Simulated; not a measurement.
**YbSe2: density, localisation and related maps**

The calculation's input:

```
crystal:
  lattice:
    - [0.0, 3.4085997213, 3.4085997213]
    - [3.4085997213, 0.0, 3.4085997213]
    - [3.4085997213, 3.4085997213, 0.0]
  atoms:
    - { symbol: Yb, position: [0.0117350241, -0.0117350241, 0.0117350241], spin: 0.05 }
    - { symbol: Se, position: [0.25, 0.25, 0.25] }
    - { symbol: Se, position: [0.75, 0.75, 0.75] }
basis:
  ecutwfc: 420
  ecutrho_ratio: 4
kpoints:
  mp_grid: { grid: [10, 10, 10] }
hamiltonian:
  xc: pbe
scf:
  occupations: { method: gaussian, width: 0.05 }
  lower_state_search: "off"
output:
  forces: true
  stress: true
  eigenvalues: true
  populations: true
  write_density: true
  write_potential: true
  elf: true
  volumetric_format: npy
magnetization:
  spin_polarized: true
checkpoint:
  read: start.run
  write: ck
  compress: false
  write_wavefunctions: false
  write_every: 100000
```

Command:

```sh
dft run input.yaml --threads 2 --pin off --max-ram 2662MiB --backend cpu --events-out ev --progress --plain --runs-dir out
```

Below, planes, directions and counts refer to the conventional cell (a = 4.82 Å, b = 4.82 Å, c = 6.82 Å, α = 90.00°, β = 90.00°, γ = 90.00°).

Space group I4mm; started from the fluorite prototype, which need not be the ambient phase; changed on purpose from its base cell (atom 1 (Yb) moved 0.08 A along y); not relaxed (largest force 0.3 eV/Å); no Hubbard U on the f states and no spin–orbit coupling; the program warned that a starting moment wasn't kept; spin-polarised, but the moments vanished.

All numbers below come from DFT PBE, scalar-relativistic, plane waves, PAW.

In a PAW calculation such maps are meaningful between the atoms, not at the nuclei.

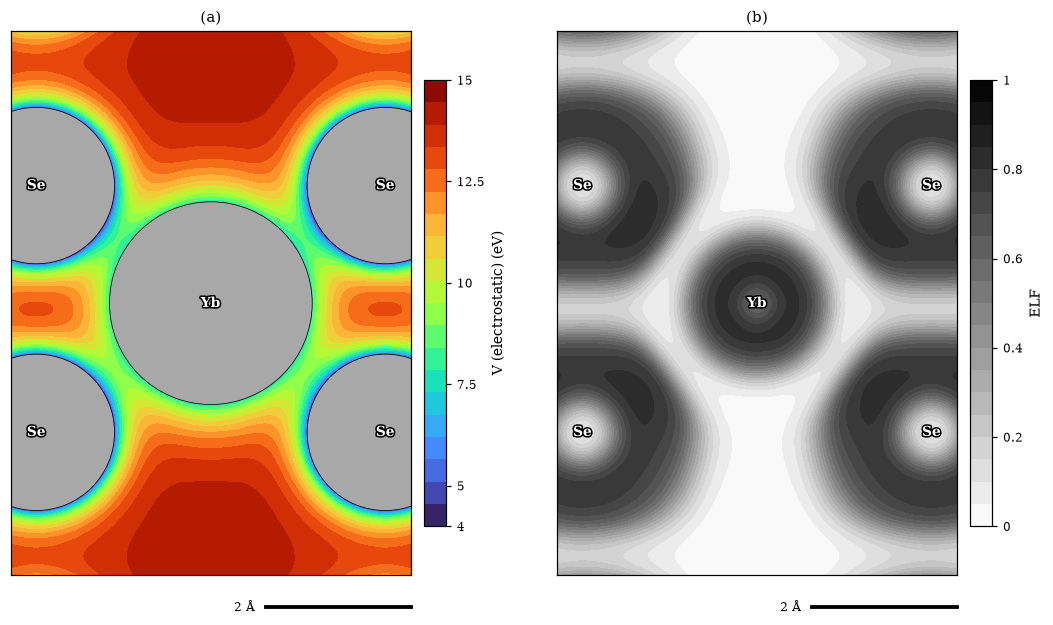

Figure 1. (a) electrostatic potential (local pseudopotential plus Hartree) felt by an electron; (b) electron localisation function on the (100) plane of the conventional cell. Grey discs cover the atomic cores in the potential map.

### What does the map show?

- Atoms in the plane: Yb and Se.
- Yb–Se (2.91 Å): the ELF is about 0.30 at the midpoint.
- Yb–Se (3.00 Å): the ELF is about 0.30 at the midpoint and 0.10 at its lowest between the atoms; no localised pair shows between them.
- The features right at Yb lie inside the PAW spheres, where the map follows smoothed inner orbitals and isn't to be read closely.
- Outside the cores the potential energy rises away from the atoms and is highest about 2.9 Å from the nearest atoms; its zero is arbitrary.

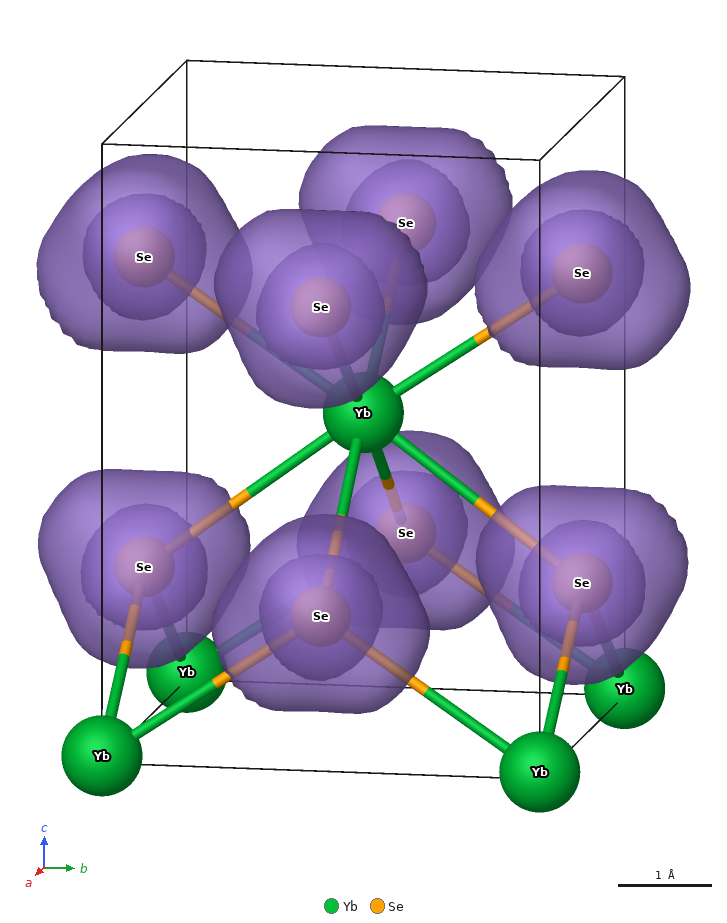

Figure 2. Isosurface of the electron localisation function at 0.75 (purple), seen slightly off an axis. Only the valence region is drawn (cores and ρ < 0.01 e/Å³ removed). Sticks mark near contacts.

### Describe the localisation domains.

The ELF exceeds this value in four regions wrapped around Se (the valence shell of each), counted in one cell of 6 atoms. Any copies at cell faces, edges or corners count once.

### Metal or insulator at this level of theory?

It is metallic or semimetallic at this level of theory: no gap opens; semilocal functionals without U, or without the true magnetic order, often close the gap of such compounds.

Cost: the PBE single point behind this (3 atoms in its input) took 1.7 min of wall time on 2 threads of Arm Neoverse V1, with a peak memory of 0.58 GiB. The host was shared, so the time is rough. The program was a development build.
